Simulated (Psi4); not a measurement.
Geometry relaxation, with input and output: N$_{2}$ (part 1 of 3)

The run: geometry relaxation of N$_{2}$, SMILES N#N. Method and program: BLYP/def2-TZVP, RKS, dispersion D4 (Psi4 1.11).

The geometry comes from this level: PBE0-D4/def2-TZVP.

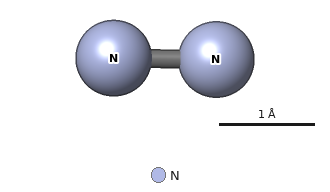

Fig. 1: The input geometry (ball-and-stick view, seen on its broad side).

## The input (n2.inp)
```
memory 1600 mb

molecule geom {
  N      0.465500    -0.150300     0.239800
  N     -0.465500     0.150300    -0.239800
}

set basis def2-TZVP
set geom_maxiter 60

e_tot, wfn = opt("blyp-d4", return_wfn=True)
```

Machine: 1 thread of Intel Xeon @ 2.50GHz (Skylake/Cascade Lake), 12 GiB of memory available, shared host.

Command:
```bash
psi4 -n 1 n2.inp n2.out
```

## Output
```
Psi4 1.11 release

gradient() will perform analytic gradient computation.

   => Loading Basis Set <=

    Name: DEF2-TZVP
    Role: ORBITAL
    Keyword: BASIS

   => BLYP-D4(BJ,EEQ)ATM: Empirical Dispersion <=

        a1 =       0.444889
        a2 =       4.093301
       alp =      16.000000
        s6 =       1.000000
        s8 =       2.340767
        s9 =       1.000000
        ga =       3.000000
        gc =       2.000000
        wf =       6.000000

         ---------------------------------------------------------
                                   SCF
                              RKS Reference
                        1 Threads,   1525 MiB Core
         ---------------------------------------------------------

  ==> Geometry <==

    Molecular point group: d2h
    Full point group: D_inf_h

    Geometry (in Angstrom), charge = 0, multiplicity = 1:

       Center              X                  Y                   Z               Mass
    ------------   -----------------  -----------------  -----------------  -----------------
         N            0.544779202980     0.000000000000     0.000000000000    14.003074004430
         N           -0.544779202980    -0.000000000000     0.000000000000    14.003074004430

  Running in d2h symmetry.

  Rotational constants: A = ************  B =      2.02816  C =      2.02816 [cm^-1]
  Rotational constants: A = ************  B =  60802.68807  C =  60802.68807 [MHz]
  Nuclear repulsion =   23.798341769446314

  Charge       = 0
  Multiplicity = 1
  Electrons    = 14
  Nalpha       = 7
  Nbeta        = 7

  ==> Algorithm <==

  SCF Algorithm Type is DF.
  DIIS enabled.
  MOM disabled.
  Fractional occupation disabled.
  Guess Type is SAD.
  Energy threshold   = 1.00e-08
  Density threshold  = 1.00e-08
  Integral threshold = 1.00e-12

  ==> Primary Basis <==

  Basis Set: DEF2-TZVP
    Blend: DEF2-TZVP
    Number of shells: 22
    Number of basis functions: 62
    Number of Cartesian functions: 72
    Spherical Harmonics?: true
    Max angular momentum: 3

  ==> DFT Potential <==

   => LibXC <=

    Version 7.1.2

   => Composite Functional: BLYP-D4BJEEQATM <=

    BLYP GGA Exchange-Correlation Functional

    Deriv               =              1
    GGA                 =           TRUE
    Meta                =          FALSE

    Exchange Hybrid     =          FALSE
    MP2 Hybrid          =          FALSE

   => Exchange Functionals <=

    1.0000     XC_GGA_X_B88

   => Correlation Functionals <=

    1.0000     XC_GGA_C_LYP

   => LibXC Density Thresholds  <==

    XC_GGA_C_LYP:  1.00E-14
    XC_GGA_X_B88:  1.00E-15

   => Molecular Quadrature <=

    Radial Scheme          =       TREUTLER
    Pruning Scheme         =           NONE
    Nuclear Scheme         =       TREUTLER

    Blocking Scheme        =         OCTREE
    BS radius alpha        =              1
    Pruning alpha          =              1
    Radial Points          =             75
    Spherical Points       =            302
    Total Points           =          42988
    Total Blocks           =            384
    Max Points             =            256
    Max Functions          =             62
    Weights Tolerance      =       1.00E-15

   => Loading Basis Set <=

    Name: (DEF2-TZVP AUX)
    Role: JKFIT
    Keyword: DF_BASIS_SCF

  ==> Integral Setup <==

  DFHelper Memory: AOs need 0.005 GiB; user supplied 1.045 GiB.
  SCF_SUBTYPE=INCORE selected. In-core MEM_DF algorithm will be used.
  Using in-core AOs.

  ==> MemDFJK: Density-Fitted J/K Matrices <==

    J tasked:                   Yes
    K tasked:                    No
    wK tasked:                   No
    Memory [MiB]:              1070
    Algorithm:                 Core
    Schwarz Cutoff:           1E-12
    Mask sparsity (%):       0.0520
    Fitting Condition:        1E-10

   => Auxiliary Basis Set <=

  Basis Set: (DEF2-TZVP AUX)
    Blend: DEF2-UNIVERSAL-JKFIT
    Number of shells: 50
    Number of basis functions: 154
    Number of Cartesian functions: 186
    Spherical Harmonics?: true
    Max angular momentum: 4

  Cached 100.0% of DFT collocation blocks in 0.072 [GiB].

  Minimum eigenvalue in the overlap matrix is 3.4341734145E-04.
  Reciprocal condition number of the overlap matrix is 7.6716152450E-05.
    Using symmetric orthogonalization.

  ==> Pre-Iterations <==

  SCF Guess: Superposition of Atomic Densities via on-the-fly atomic UHF (no occupation information).

   -------------------------
    Irrep   Nso     Nmo
   -------------------------
     Ag        14      14
     B1g        7       7
     B2g        7       7
     B3g        3       3
     Au         3       3
     B1u        7       7
     B2u        7       7
     B3u       14      14
   -------------------------
    Total      62      62
   -------------------------

  ==> Iterations <==

                           Total Energy        Delta E     RMS |[F,P]|

   @DF-RKS iter SAD:  -109.13960819371849   -1.09140e+02   0.00000e+00
   @DF-RKS iter   1:  -109.46718404512421   -3.27576e-01   1.95698e-02 DIIS/ADIIS
   @DF-RKS iter   2:  -109.46581432639007    1.36972e-03   1.90428e-02 DIIS/ADIIS
   @DF-RKS iter   3:  -109.56148428180563   -9.56700e-02   5.91326e-04 DIIS/ADIIS
   @DF-RKS iter   4:  -109.56160472393864   -1.20442e-04   5.43461e-05 DIIS
   @DF-RKS iter   5:  -109.56160552269344   -7.98755e-07   8.77896e-06 DIIS
   @DF-RKS iter   6:  -109.56160554105354   -1.83601e-08   4.72401e-07 DIIS
   @DF-RKS iter   7:  -109.56160554112353   -6.99885e-11   1.28585e-08 DIIS
   @DF-RKS iter   8:  -109.56160554112358   -5.68434e-14   1.09705e-10 DIIS
  Energy and wave function converged.

  ==> Post-Iterations <==

   Electrons on quadrature grid:
      Ntotal   =   13.9999999195 ; deviation = -8.053e-08

    Orbital Energies [Eh]
    ---------------------

    Doubly Occupied:

       1Ag   -14.101978     1B3u  -14.100600     2Ag    -1.035078
       2B3u   -0.486991     1B1u   -0.423068     1B2u   -0.423068
       3Ag    -0.374897

    Virtual:

       1B2g   -0.063187     1B1g   -0.063187     4Ag     0.202603
       3B3u    0.230672     2B1u    0.257246     2B2u    0.257246
       5Ag     0.295733     2B2g    0.391006     2B1g    0.391006
       4B3u    0.455153     5B3u    0.731315     1B3g    0.792636
       6Ag     0.792636     3B1u    1.046243     3B2u    1.046243
       1Au     1.218968     6B3u    1.218968     7Ag     1.268659
       3B2g    1.608460     3B1g    1.608460     7B3u    1.652012
       8Ag     1.781074     4B1u    1.857733     4B2u    1.857733
       8B3u    1.980180     4B2g    2.162649     4B1g    2.162649
       9Ag     2.465028     9B3u    2.768163     2B3g    3.383674
      10Ag     3.383675     5B1u    3.515911     5B2u    3.515911
       6B2u    3.517227     6B1u    3.517227     5B1g    4.002108
       5B2g    4.002108    11Ag     4.037267     3B3g    4.256195
      12Ag     4.256199     2Au     4.389687    10B3u    4.389691
       6B2g    4.421737     6B1g    4.421737    11B3u    4.841749
       3Au     4.841749    12B3u    4.882103     7B1u    4.909085
       7B2u    4.909085    13Ag     6.067947     7B2g    6.162255
       7B1g    6.162255    13B3u    6.415540    14Ag    30.836533
      14B3u   31.677375

    Final Occupation by Irrep:
             Ag   B1g   B2g   B3g    Au   B1u   B2u   B3u
    DOCC [     3,    0,    0,    0,    0,    1,    1,    2 ]
    NA   [     3,    0,    0,    0,    0,    1,    1,    2 ]
    NB   [     3,    0,    0,    0,    0,    1,    1,    2 ]

  @DF-RKS Final Energy:  -109.56160554112358

   => Energetics <=

    Nuclear Repulsion Energy =             23.7983417694463135
    One-Electron Energy =                -194.9535992788082126
    Two-Electron Energy =                  75.3039186935415756
    DFT Exchange-Correlation Energy =     -13.7094001193181185
    Empirical Dispersion Energy =          -0.0008666059851540
    VV10 Nonlocal Energy =                  0.0000000000000000
    Total Energy =                       -109.5616055411235834

Computation Completed

Properties will be evaluated at   0.000000,   0.000000,   0.000000 [a0]

Properties computed using the SCF density matrix

 Multipole Moments:

 ------------------------------------------------------------------------------------
     Multipole            Electronic (a.u.)      Nuclear  (a.u.)        Total (a.u.)
 ------------------------------------------------------------------------------------

 L = 1.  Multiply by 2.5417464519 to convert [e a0] to [Debye]
 Dipole X            :          0.0000000            0.0000000            0.0000000
 Dipole Y            :          0.0000000            0.0000000            0.0000000
 Dipole Z            :          0.0000000            0.0000000            0.0000000
 Magnitude           :                                                    0.0000000

 ------------------------------------------------------------------------------------

	total time  =          4 seconds =       0.07 minutes

         ------------------------------------------------------------
                                   SCF GRAD
         ------------------------------------------------------------

  ==> Geometry <==

    Molecular point group: d2h
    Full point group: D_inf_h

    Geometry (in Angstrom), charge = 0, multiplicity = 1:

       Center              X                  Y                   Z               Mass
    ------------   -----------------  -----------------  -----------------  -----------------
         N            0.544779202980     0.000000000000     0.000000000000    14.003074004430
         N           -0.544779202980    -0.000000000000     0.000000000000    14.003074004430

  Nuclear repulsion =   23.798341769446314

  ==> Basis Set <==

  Basis Set: DEF2-TZVP
    Blend: DEF2-TZVP
    Number of shells: 22
    Number of basis functions: 62
    Number of Cartesian functions: 72
    Spherical Harmonics?: true
    Max angular momentum: 3

  ==> DFJKGrad: Density-Fitted SCF Gradients <==

    Gradient:                    1
    J tasked:                  Yes
    K tasked:                   No
    wK tasked:                  No
    Integrals threads:           1
    Memory [MiB]:             1144
    Schwarz Cutoff:          1E-12
    Fitting Condition:       1E-10

   => Auxiliary Basis Set <=

  Basis Set: (DEF2-TZVP AUX)
    Blend: DEF2-UNIVERSAL-JKFIT
    Number of shells: 50
    Number of basis functions: 154
    Number of Cartesian functions: 186
    Spherical Harmonics?: true
    Max angular momentum: 4

   => Molecular Quadrature <=

    Radial Scheme          =       TREUTLER
    Pruning Scheme         =           NONE
    Nuclear Scheme         =       TREUTLER

    Blocking Scheme        =         OCTREE
    BS radius alpha        =              1
    Pruning alpha          =              1
    Radial Points          =             75
    Spherical Points       =            302
    Total Points           =          42988
    Total Blocks           =            384
    Max Points             =            256
    Max Functions          =             62
    Weights Tolerance      =       1.00E-15

  -Total Gradient:
     Atom            X                  Y                   Z
    ------   -----------------  -----------------  -----------------
       1       -0.038445975522    -0.000000000000     0.000000000000
       2        0.038445975522     0.000000000000     0.000000000000

	total time  =          1 seconds =       0.02 minutes

    			-----------------------------------------

    			 OPTKING 3.0: for geometry optimizations

    			        with contributions from

    			-----------------------------------------

	                            ===> Fragment 1 <==

	 Z (Atomic Numbers)          Masses                          Geom
	       7.000000            14.003074          1.02948349  0.00000000  0.00000000
	       7.000000            14.003074         -1.02948349 -0.00000000  0.00000000

	 - Coordinate -           - BOHR/RAD -       - ANG/DEG -
	 R(1,2)           =         2.058967           1.089558

	        --- Internal Coordinate Step in ANG or DEG, aJ/ANG or AJ/DEG ---
	-------------------------------------------------------------------------------
	           Coordinate      Previous         Force          Change          New
	           ----------      --------        ------          ------        ------
	               R(1,2)       1.08956        0.31675        0.01084       1.10039
	-------------------------------------------------------------------------------

	                                 ==> Convergence Check <==

	Measures of convergence in internal coordinates in au.

	Criteria marked as inactive (o), active & met (*), and active & unmet ( ).
```

Time and hardware: the Psi4 run behind this (2 atoms in its input) took 14 s (wall time) on one thread of Intel Xeon Platinum 8259CL (Skylake/Cascade Lake). The machine was shared with other jobs, which can slow a run.
